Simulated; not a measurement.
# Calculations on WHCl2F4

**1. Relaxation**

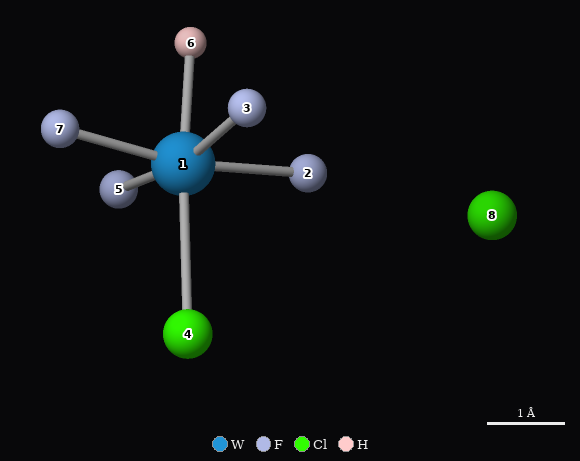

WHCl₂F₄ (multiplicity 2), before the relaxation. The picture is a ball-and-stick view, seen at a tilt.

The run was meant to prepare an end point of a later path (reaction) calculation, from a guessed geometry; whether the relaxed structure still is that end point isn't judged here.

The calculation used UHF/def2-SVP.

Input file:
```yaml
crystal:
  periodic: [false, false, false]
  atoms:
    - { symbol: W, position_ang: [0.0, 0.109634, -0.072579] }
    - { symbol: F, position_ang: [0.0, -0.082306, 1.75863] }
    - { symbol: F, position_ang: [1.809661, -0.098282, -0.07979] }
    - { symbol: Cl, position_ang: [0.0, 2.447612, 0.026771] }
    - { symbol: F, position_ang: [-1.809661, -0.098282, -0.07979] }
    - { symbol: H, position_ang: [0.0, -1.57878, 0.012718] }
    - { symbol: F, position_ang: [0.0, -0.055587, -1.884278] }
    - { symbol: Cl, position_ang: [0.0, 0.025993, 4.468319] }
magnetization:
  spin_polarized: true
  initial_magnetization: 1
basis:
  gaussian: { orbitals: def2-SVP }
hamiltonian:
  xc: hf
relax:
  f_tol: 0.03
  max_steps: 50
output:
  orbitals: {}
```

Command:
```bash
dft run input.yaml --threads 4 --pin off --max-ram 5120MiB --backend cpu --events-out ev --progress --plain --runs-dir out
```

**Where does the relaxation end?**

The atom that moves furthest after the best rigid fit is Cl8 (0.41 Å). Largest moves by element: Cl 0.41 Å, F 0.16 Å, W 0.09 Å, H 0.08 Å. Near-neighbour distances that change, for instance: W1–Cl4 2.340 → 2.329 Å. Bond angles that change, for instance: Cl4–W1–H6 174.7° → 164.0°, Cl4–W1–F7 97.6° → 105.0°, F2–W1–Cl4 93.6° → 87.0°. Over 7 accepted moves (8 points after the start) the energy falls by 1.49 kcal/mol. Largest force component: 0.52 eV/Å at the start, 0.0086 eV/Å at the end. The line search rejected the trial step at point 4 of the run, counted from 0. The forces were under the threshold at step 5 (counted from 0), but the run went on from there.

Step by step:

| step | E − E(0), kcal/mol | largest force component, eV/Å | note |
| --- | --- | --- | --- |
| 0 | 0.00 | 0.5240 |  |
| 1 | -0.46 | 0.2244 |  |
| 2 | -0.95 | 0.0985 |  |
| 3 | -1.26 | 0.1588 |  |
| 4 | -1.25 | 0.6490 | rejected |
| 5 | -1.45 | 0.0277 |  |
| 6 | -1.48 | 0.0757 |  |
| 7 | -1.48 | 0.0960 |  |
| 8 | -1.49 | 0.0086 |  |

The structure at the end:

```xyz
8

W     0.0000    0.1134   -0.1668
F     0.0000   -0.0260    1.6719
F     1.8097   -0.0817   -0.2416
Cl    0.0000    2.4237    0.1290
F    -1.8097   -0.0817   -0.2416
H     0.0000   -1.5564    0.0901
F     0.0000   -0.1321   -1.9731
Cl    0.0000    0.0108    4.8822
```

After the run, drawn alike:

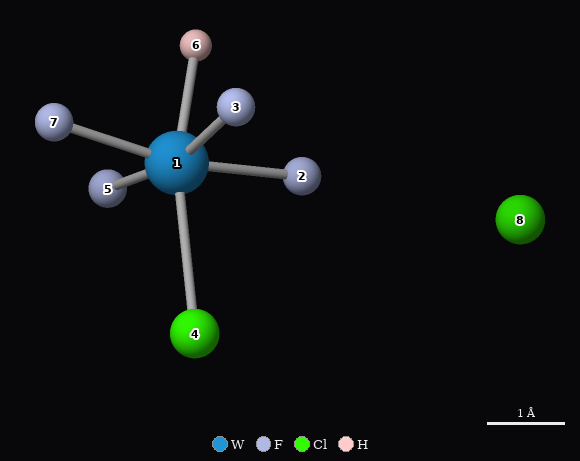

Limits of the set-up: the start holds two separate molecules, 2.7 Å apart at their closest, whose relative position is a soft coordinate and is computed without a dispersion correction; Hartree-Fock leaves out electron correlation.

**2. Relaxation**

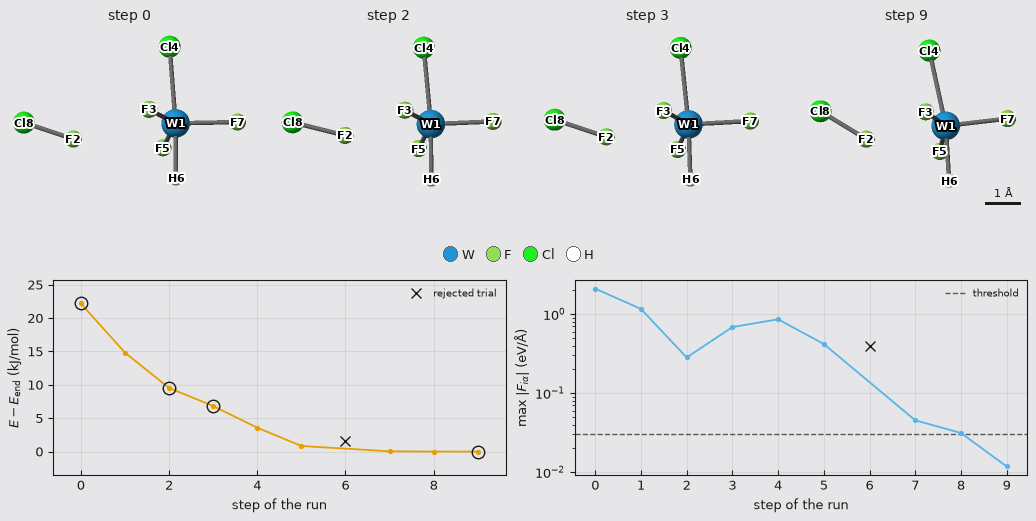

Frames of a relaxation of WHCl2F4 (multiplicity 2), marked on the history of the run. A ball-and-stick model, seen at a tilt.

The run was meant to prepare an end point of a later path (reaction) calculation, from a guessed geometry; whether the relaxed structure still is that end point isn't judged here.

Method: UHF/def2-SVP.

Input file:
```yaml
crystal:
  periodic: [false, false, false]
  atoms:
    - { symbol: W, position_ang: [-1.4e-05, 0.058157, -0.356164] }
    - { symbol: F, position_ang: [0.00016, -0.30959, 2.668178] }
    - { symbol: F, position_ang: [1.716706, -0.082522, 0.221494] }
    - { symbol: Cl, position_ang: [-5.0e-06, 2.454693, -0.175086] }
    - { symbol: F, position_ang: [-1.716746, -0.082493, 0.221455] }
    - { symbol: H, position_ang: [-1.5e-05, -1.656051, -0.37232] }
    - { symbol: F, position_ang: [0.0, 0.030297, -2.19076] }
    - { symbol: Cl, position_ang: [-8.6e-05, 0.25751, 4.133203] }
magnetization:
  spin_polarized: true
  initial_magnetization: 1
basis:
  gaussian: { orbitals: def2-SVP }
hamiltonian:
  xc: hf
relax:
  f_tol: 0.03
  max_steps: 50
```

Launched with:
```bash
dft run input.yaml --threads 4 --pin off --max-ram 5120MiB --backend cpu --events-out ev --progress --plain --runs-dir out
```

Q: What happens along the run?

A: The energy falls by 22.2 kJ/mol in 8 accepted moves (9 points after the start). The largest force component goes from 2.1 to 0.012 eV/Å. The line search rejected the trial step at point 6 of the run, counted from 0. Cl8 moves most after the best rigid fit: 0.67 Å. By element the largest moves are Cl 0.67 Å, F 0.47 Å, W 0.21 Å, H 0.13 Å. Near-neighbour distances that change, for instance: W1–F2 3.047 → 2.372 Å, F2–Cl8 1.571 → 1.643 Å, W1–Cl4 2.403 → 2.414 Å, W1–F3 1.817 → 1.825 Å. Among the angles between lasting bonds that change: F3–W1–F5 141.8° → 153.5°, F3–W1–F7 108.5° → 102.5°, Cl4–W1–H6 176.2° → 171.7°. From step 0 to 2: F2 moves most (0.39 Å), energy −12.7 kJ/mol. From step 2 to 3: Cl8 moves most (0.12 Å), energy −2.71 kJ/mol. From step 3 to 9: Cl8 moves most (0.33 Å), energy −6.83 kJ/mol.

Limits of the set-up: the start holds two separate molecules, 3.0 Å apart at their closest, whose relative position is a soft coordinate and is computed without a dispersion correction; Hartree-Fock leaves out electron correlation.

**3. Path**

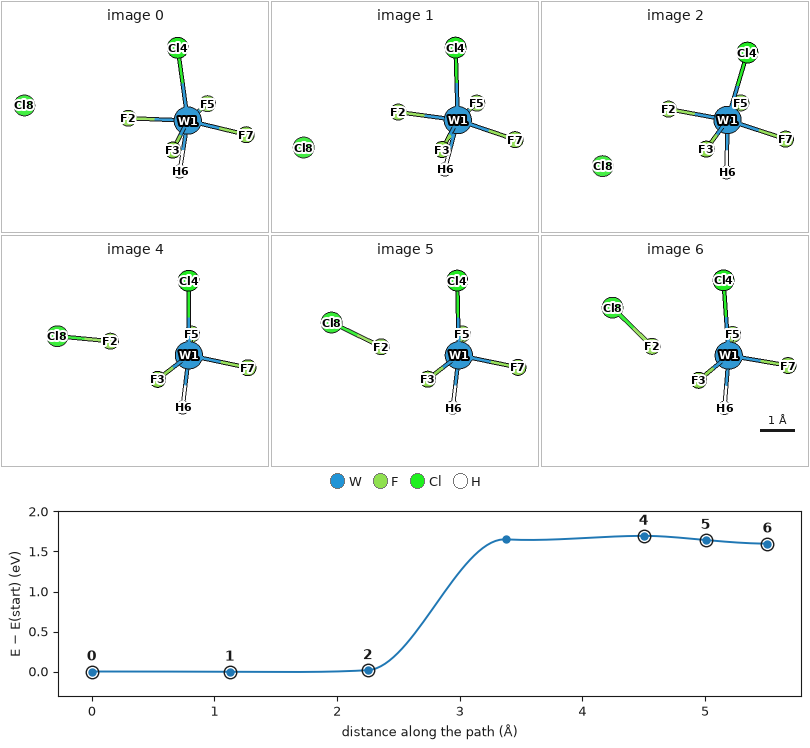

A nudged-elastic-band calculation for WHCl$_{2}$F$_{4}$ (multiplicity 2), made up at the start of WHClF4 and Cl. Images are numbered from 0 (start) to 6 (end). A ball-and-stick model, seen at a tilt.

All numbers below come from UHF/def2-SVP. Settings: 5 movable images; climbing image; force threshold 0.03 eV/Å; iteration limit 60; starting path through a guess of the saddle point.

Read off the barrier and say what moves.

Forming: F2–Cl8 (3.21 → 1.63 at the top → 1.64 Å). The energy climbs by 1.70 eV to image 4 and then falls by 0.10 eV, so the end point sits at +1.60 eV. The band converged in 14 iterations. The largest component of the band force went from 4.4 to 0.03 eV/Å. The climbing image converged on the top of the path. Its vibrational analysis gives 3 imaginary modes over 30i cm⁻¹, so it isn't confirmed as a transition state.

Limits of the set-up: the start holds two separate molecules, 3.2 Å apart at their closest, whose relative position is a soft coordinate and is computed without a dispersion correction; Hartree-Fock leaves out electron correlation.

The run took 4.3 min on 4 threads of AMD EPYC 9R45 96-Core Processor (Zen 5) (shared host), peak memory 0.73 GiB.
